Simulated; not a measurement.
CH₅BCl₂Si (SMILES BC[SiH](Cl)Cl)

Input file:

```
crystal:
  periodic: [false, false, false]
  atoms:
    - {symbol: C, position_ang: [-0.434715, 1.437194, 0.196927]}
    - {symbol: B, position_ang: [0.525368, 2.623818, -0.086585]}
    - {symbol: Cl, position_ang: [1.899445, -0.765876, 0.360472]}
    - {symbol: Cl, position_ang: [0.688082, 0.263495, -2.588569]}
    - {symbol: Si, position_ang: [0.207364, -0.113500, -0.616983]}
    - {symbol: H, position_ang: [-0.467362, 1.159751, 1.265596]}
    - {symbol: H, position_ang: [1.550588, 2.739904, 0.542669]}
    - {symbol: H, position_ang: [0.275590, 3.426212, -0.953786]}
    - {symbol: H, position_ang: [-1.456339, 1.578421, -0.192897]}
    - {symbol: H, position_ang: [-0.786367, -1.214841, -0.595414]}
basis:
  gaussian:
    orbitals: def2-TZVPD
hamiltonian:
  xc: pbe0
output: {forces: true, orbitals: {seedname: orbitals}}
```

Command:

```sh
dft run input.yaml --threads 2 --pin off --max-ram 4350MiB --events-out events.jsonl --progress --plain --runs-dir runs
```

Geometry: PBE0-D3(BJ)/def2-SVP.

Method: isolated molecule in a Gaussian basis; Kohn-Sham density functional theory, functional PBE0.

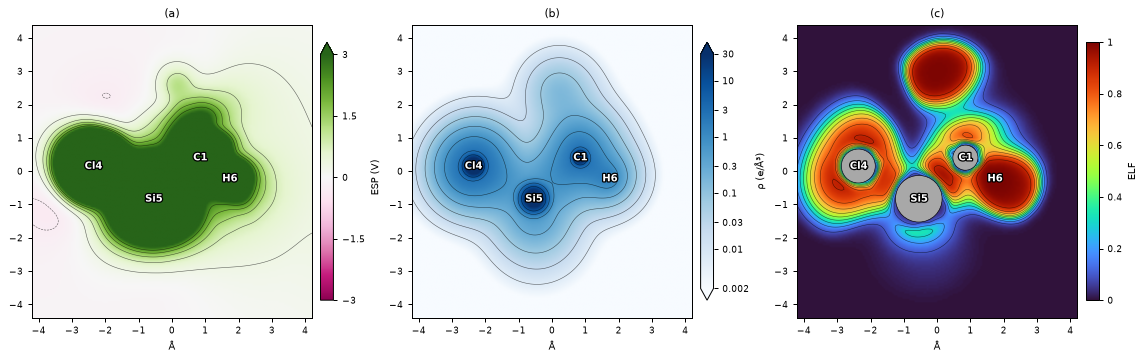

Figure 1. (a) electrostatic potential; (b) total electron density; (c) ELF on the plane of atoms C1, Si5 and Cl4. Grey discs cover the atomic cores in the ELF map.

**What does the map show?**

The plane passes through C, Cl, Si and H nuclei.
C–Si (1.87 Å): ρ at the midpoint is about 0.94 e/Å³; the ELF peaks at about 0.95 between the atoms; a shared electron pair.
Si–Cl (2.06 Å): ρ at the midpoint is about 0.9 e/Å³; the ELF peaks at about 0.85 between the atoms; a shared but strongly polarised pair.
C–H (1.10 Å): ρ at the midpoint is about 1.9 e/Å³; the ELF climbs to about 1 towards the hydrogen, as it does in any bond to H; an ordinary covalent bond to hydrogen.
The ELF also peaks beside Cl4, away from the bonds: lone-pair regions.
In this plane, outside the dense part of the molecule, the potential is most negative (−0.3 V) near Cl4.

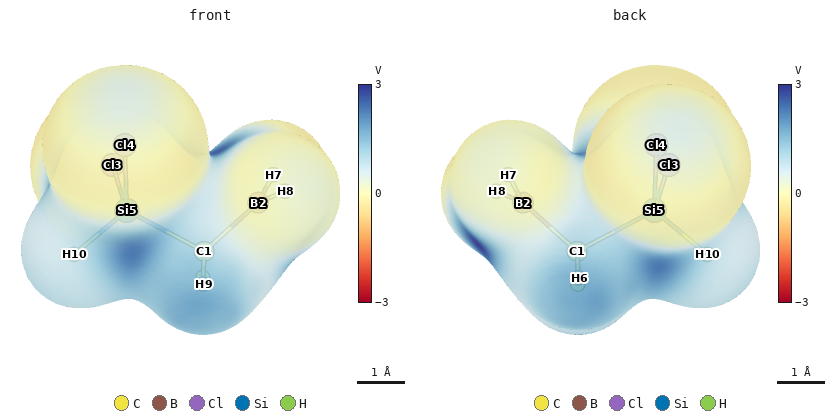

Figure 2. The electrostatic potential painted on the density surface at 0.004 e/bohr³, seen from the front and from behind; red is negative and blue positive.

**Which sites attract a positive test charge, and which a negative one?**

A positive charge is drawn to the negative regions and a negative charge to the positive ones. The most negative region (about −0.3 V) lies over Cl3 and Cl4, the most positive (about +2.6 V, or +60 kcal/mol for a unit charge) over B2. Cl3 shows a σ-hole: about +0.5 V, or +12 kcal/mol for a unit charge at the tip opposite its bond, against about −0.2 V on its flanks. Cl4 shows a σ-hole: about +0.5 V, or +12 kcal/mol for a unit charge at the tip opposite its bond, against about −0.1 V on its flanks.

**What dipole moment does the calculation give?**

Its dipole moment is 2.10 D.

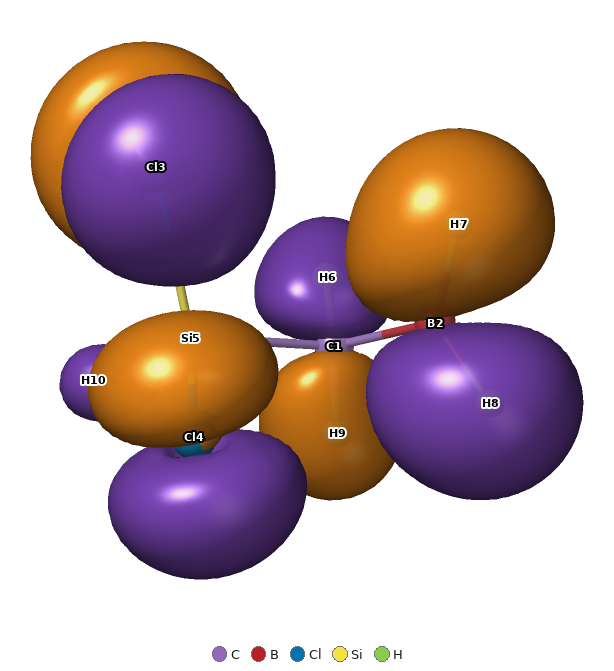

Figure 3. The HOMO−1 at ±0.06 Å⁻³ᐟ² (orange and purple are the two phases), seen from one side.

**Describe this orbital and give its energy.**

By Hirshfeld shares it lies mainly on Cl3 (about 35 %), Cl4 (about 15 %), B2 (about 15 %), H7 (about 10 %) and H8 (about 10 %). Its energy is −9.27 eV.

Run time: the run behind this (10 atoms in its input) took 6 s on 2 threads of Intel Xeon 6975P-C (Granite Rapids). The host was shared, and the program was a development build.
